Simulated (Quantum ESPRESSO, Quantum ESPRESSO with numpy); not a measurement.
# Band extrema and thermoelectric coefficients of Ag3SF (invented, antiperovskite type), part 7 of 7

Aim: where do the bands of Ag3SF (invented, antiperovskite type) have their extrema, how heavy are electrons and holes, and what Seebeck coefficient follows?

Quantum ESPRESSO 7.5; DFT PBEsol, scalar-relativistic, plane waves, GBRV ultrasoft pseudopotentials.

So far. Step 6 (Bands along a path): On this path the gap is indirect, 1.63 eV, with the valence top at M and the conduction bottom at Γ. The least direct gap is 2.43 eV. Step 7 (Curvature at the band edges): The refined gap is 1.626 eV, within a few meV of the value on the ground-state mesh.

**8. Boltzmann transport at constant relaxation time**

Boltzmann transport with one relaxation time: doping only moves the chemical potential, and τ drops out of the Seebeck and Hall coefficients.

This step: DFT PBEsol, scalar-relativistic, plane waves, GBRV ultrasoft pseudopotentials (Quantum ESPRESSO with numpy post-processing).

This step gave:

- hole density-of-states mass at 300 K: 12.1 m_e, all valleys
- electron density-of-states mass at 300 K: 0.407 m_e, all valleys; rough where light
- gap used: 1.626 eV

Rigid bands, constant relaxation time; rows that the mesh does not resolve are left out; x, y and z agree. Transport, by row, the first 40 of 48 rows:

```
T (K)  doping (cm^-3, + holes)  mu - E_VBM (eV)  S x (uV/K)  sigma/tau x (1/(Ω m s))  kappa_e/tau x (W/(m K s))  S² sigma/tau x (W/(m K² s))  R_H, B along z (cm³/C)  Lorenz number (1e-8 V²/K²)  conductivity mass (m_e)  minority/majority carriers  mean S with tau ~ 1/DOS (uV/K)
  300                 -1.00e21            2.309       -17.5                  3.96e19                    3.00e14                      1.21e10                -0.00508                        2.53                    0.712                    1.70e-39                            17.5
  300                 -3.00e20            1.991       -28.3                  1.66e19                    1.19e14                      1.32e10                 -0.0205                        2.41                    0.511                    1.20e-33                            -8.5
  300                 -1.00e20            1.811       -55.2                  6.35e18                    4.37e13                      1.93e10                 -0.0622                         2.3                    0.444                    4.00e-30                           -29.6
  300                 -3.00e19            1.705      -112.6                  2.02e18                    1.27e13                      2.56e10                  -0.208                         2.1                    0.419                    8.00e-28                           -79.6
  300                 -1.00e19            1.651      -188.1                  6.84e17                    3.97e12                      2.42e10                  -0.624                        1.94                    0.412                    1.90e-26                            -149
  300                 -3.00e18            1.611      -284.4                  2.06e17                    1.15e12                      1.67e10                   -2.08                        1.86                    0.411                    3.10e-25                          -241.1
  300                 -1.00e18            1.579      -376.9                  6.87e16                    3.79e11                       9.76e9                   -6.24                        1.84                     0.41                    3.10e-24                          -332.2
  300                 -1.00e17            1.519      -574.2                  6.87e15                    3.77e10                       2.27e9                   -62.4                        1.83                     0.41                    3.20e-22                          -528.9
  300                  1.00e17           0.2394       998.9                  1.19e15                     5.21e9                       1.19e9                    66.4                        1.46                     2.37                    3.30e-22                           971.4
  300                  1.00e18           0.1799       800.4                  1.19e16                    5.21e10                       7.61e9                    6.64                        1.46                     2.37                    3.30e-24                             773
  300                  3.00e18           0.1515       705.8                  3.56e16                    1.56e11                      1.78e10                    2.21                        1.46                     2.37                    3.60e-25                           678.4
  300                  1.00e19           0.1203       602.1                  1.19e17                    5.21e11                      4.30e10                   0.663                        1.46                     2.37                    3.30e-26                           574.8
  300                  3.00e19           0.0917       507.5                  3.56e17                    1.56e12                      9.17e10                   0.221                        1.46                     2.38                    3.60e-27                           480.6
  300                  1.00e20           0.0601       404.2                  1.18e18                    5.21e12                      1.93e11                  0.0662                        1.47                     2.38                    3.20e-28                           378.4
  300                  3.00e20           0.0301       310.6                  3.51e18                    1.56e13                      3.39e11                  0.0219                        1.48                     2.41                    3.30e-29                           288.2
  300                  1.00e21          -0.0064       210.2                  1.14e19                    5.23e13                      5.02e11                 0.00645                        1.53                     2.48                    2.40e-30                           197.7
  600                 -1.00e21             2.29       -41.5                  3.94e19                    6.44e14                      6.79e10                -0.00512                        2.72                    0.715                    1.60e-19                            24.8
  600                 -3.00e20            1.983       -56.3                  1.62e19                    2.24e14                      5.16e10                 -0.0204                         2.3                     0.52                    2.00e-16                           -19.9
  600                 -1.00e20            1.798      -104.5                  6.16e18                    7.77e13                      6.72e10                 -0.0623                         2.1                    0.457                    2.20e-14                           -64.1
  600                 -3.00e19            1.678      -184.3                  1.95e18                    2.25e13                      6.62e10                  -0.208                        1.92                    0.434                    7.30e-13                          -139.2
  600                 -1.00e19            1.603        -271                  6.58e17                    7.31e12                      4.84e10                  -0.625                        1.85                    0.428                    9.40e-12                          -223.6
  600                 -3.00e18            1.534      -371.9                  1.98e17                    2.17e12                      2.74e10                   -2.08                        1.82                    0.426                    1.20e-10                          -323.3
  600                 -1.00e18            1.476      -465.7                  6.62e16                    7.20e11                      1.44e10                   -6.25                        1.81                    0.425                     1.10e-9                          -416.8
  600                 -1.00e17            1.356      -663.7                  6.63e15                    7.19e10                       2.92e9                   -62.5                        1.81                    0.425                     1.10e-7                          -614.7
  600                  1.00e17           0.5283        1061                  1.06e15                     8.33e9                       1.19e9                    59.5                        1.32                     2.67                     1.10e-7                            1061
  600                  1.00e18           0.4092       862.2                  1.06e16                    8.33e10                       7.84e9                    5.95                        1.32                     2.67                     1.10e-9                           862.8
  600                  3.00e18           0.3524       767.5                  3.16e16                    2.50e11                      1.86e10                    1.98                        1.32                     2.67                    1.20e-10                           768.1
  600                  1.00e19           0.2901       663.8                  1.06e17                    8.33e11                      4.65e10                   0.595                        1.32                     2.67                    1.10e-11                           664.4
  600                  3.00e19           0.2331       569.1                  3.16e17                    2.50e12                      1.02e11                   0.198                        1.32                     2.67                    1.20e-12                           569.8
  600                  1.00e20           0.1704       465.4                  1.05e18                    8.34e12                      2.28e11                  0.0593                        1.32                     2.68                    1.10e-13                           466.3
  600                  3.00e20           0.1121       370.8                  3.15e18                    2.51e13                      4.33e11                  0.0197                        1.33                     2.69                    1.20e-14                           372.5
  600                  1.00e21           0.0446       267.4                  1.04e19                    8.50e13                      7.42e11                 0.00581                        1.37                     2.72                    9.70e-16                           271.1
  900                 -1.00e21            2.263       -68.3                  3.91e19                    1.02e15                      1.83e11                -0.00517                        2.89                    0.721                    9.40e-13                            21.3
  900                 -3.00e20            1.966       -85.7                  1.57e19                    3.26e14                      1.15e11                 -0.0204                         2.3                    0.538                    1.40e-10                             -33
  900                 -1.00e20            1.774      -145.2                  5.91e18                    1.08e14                      1.25e11                 -0.0624                        2.03                    0.477                     5.10e-9                           -93.9
  900                 -3.00e19            1.635      -233.5                  1.86e18                    3.16e13                      1.01e11                  -0.209                        1.89                    0.455                     1.00e-7                          -180.7
  900                 -1.00e19            1.535      -323.4                  6.28e17                    1.04e13                      6.57e10                  -0.626                        1.84                    0.449                     1.10e-6                          -269.7
  900                 -3.00e18            1.437      -425.5                  1.89e17                    3.11e12                      3.42e10                   -2.09                        1.82                    0.447                     1.30e-5                          -371.4
  900                 -1.00e18             1.35      -519.6                  6.32e16                    1.04e12                      1.71e10                   -6.26                        1.83                    0.446                     1.20e-4                          -465.5
  900                 -1.00e17            1.172      -712.7                  6.41e15                    1.56e11                       3.25e9                   -61.6                        2.71                    0.445                       0.012                          -662.5
```

Mean of the diagonal. Table of Seebeck coefficient by p-type doping:

```
p-type doping (cm^-3)  300 K (μV/K)  600 K (μV/K)  900 K (μV/K)
               1.0e17           999          1061           934
               1.0e18           800           862           890
               3.0e18           706           768           797
               1.0e19           602           664           694
               3.0e19           508           569           599
               1.0e20           404           465           495
               3.0e20           311           371           400
               1.0e21           210           267           296
```

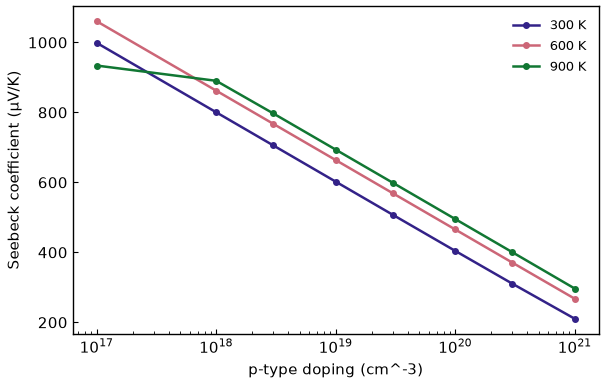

Seebeck coefficient, plotted against p-type doping.

The density of states has structure finer than the step of the table below, so its rows give means over 0.2 eV, whole bins alone (the curve runs from -1.5 to 3.12 eV). Peaks (eV: height): -0.72: 17.7, -0.04: 8.35, 2.78: 3.25.

Table of density of states by energy, zero at the valence-band maximum; means over each step:

```
energy (eV)  density of states (states/eV/cell)
       -1.4                                4.31
       -1.2                                2.29
       -1.0                                2.77
       -0.8                                7.89
       -0.6                                9.10
       -0.4                                5.42
       -0.2                                6.06
        0.0                                3.10
        0.2                                   0
        0.4                                   0
        0.6                                   0
        0.8                                   0
        1.0                                   0
        1.2                                   0
        1.4                                   0
        1.6                              0.0119
        1.8                              0.0790
        2.0                               0.145
        2.2                               0.242
        2.4                               0.705
        2.6                                1.32
        2.8                                2.55
        3.0                                1.71
```

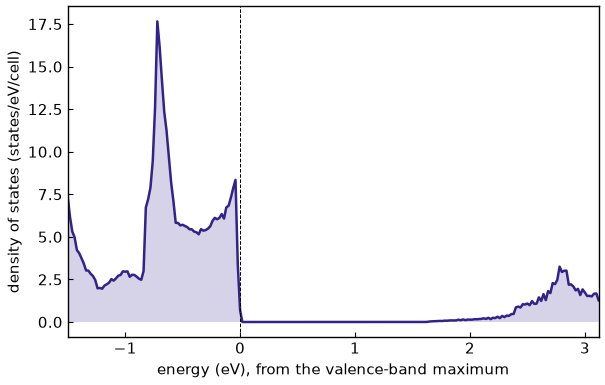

Density of states, plotted against energy.

Settings: bands on 12×12×12 points, 599 star functions (5 a point), sums on 77×77×77; no shift of the gap.

The thermal density-of-states mass of electrons, 0.41 mₑ, agrees with 0.39 mₑ from the curvature and the valley count.

**9. Outcome**

| Property | Result |
| --- | --- |
| gap | 1.626 eV, indirect |
| valence-band maximum | M |
| conduction-band minimum | Γ |
| electron masses (mₑ) | 0.394, 0.394, 0.394 |
| hole valleys | 3 |
| hole masses along [100], from the top branch down (mₑ) | 16.2, 16.2 |
| hole masses along [111], from the top branch down (mₑ) | 2.56, 0.621 |
| Seebeck coefficient at 300 K, n-type 1e19 cm⁻³ (x, y, z) | -188, -188, -188 µV/K |
| Seebeck coefficient at 300 K, p-type 1e19 cm⁻³ (x, y, z) | 602, 602, 602 µV/K |

**Reading.** Ag3SF (invented, antiperovskite type) has an indirect gap of 1.63 eV at this level, from M to Γ, with conductivity masses of 0.39 mₑ (from the curvature) for electrons and 2.4 mₑ (thermal average) for holes. The conduction valley is nearly isotropic. The valence top is 2-fold degenerate, so holes have several branches whose masses depend on direction. At 1e20 cm⁻³ and 300 K the power factor over τ is larger for holes, by a factor of 10; equal relaxation times are assumed, which favours heavy bands. Between 1e17 and 1e18 cm⁻³ the Seebeck coefficient of holes falls by 198 µV/K, the (k/e) ln 10 = 198 µV/K a decade of a non-degenerate gas. At 300 K and 1e18 cm⁻³ the holes give a Lorenz number of 1.46e-8 V²/K², against 1.86e-8 for one parabolic band: bands that are flat along one direction or narrow against kT pull it down (1.49e-8 in two dimensions). Semilocal functionals usually give gaps that are too small, and light masses that are too light along with them. Spin–orbit coupling is left out, which can shift and split bands of the heavier elements. The structure was built on a prototype and is not known to exist; its stability against other structures was not tested. An elastic constant combination is negative: this structure is mechanically unstable.

Wall times in the study that this comes from, which may hold more runs than are used here (Quantum ESPRESSO's pw.x, PBEsol, Ag3SF, 5 atoms, cutoff 45 Ry), all on 4 MPI ranks of Arm Neoverse V1, shared host:

| run | k-mesh | dense mesh | runs | wall time |
| --- | --- | --- | --- | --- |
| SCF | 4×4×4 | – | 1 | 37 s |
| cell relaxation | 6×6×6 | – | 1 | 8 min |
| SCF | 6×6×6 | – | 1 | 26 s |
| states at fixed density | 12×12×12 | 12×12×12 | 1 | 38 s |
| bands at fixed density | – | – | 2 | 24 to 92 s each |

Each time is that of one step. Some steps read the files of earlier runs, which need not all be listed here.

[Launcher and loader lines and one remark on files are left out of these logs.]

[Logs are printed without paths, hosts, clocks, repeated set-up lines and the standing remarks that a program may print on its own settings, such as how far it seeks lower states.]

[Hosts, paths, dates, database ids (printed as entryN), source tags and the programs' standing remarks are cut or masked in the printed files.]
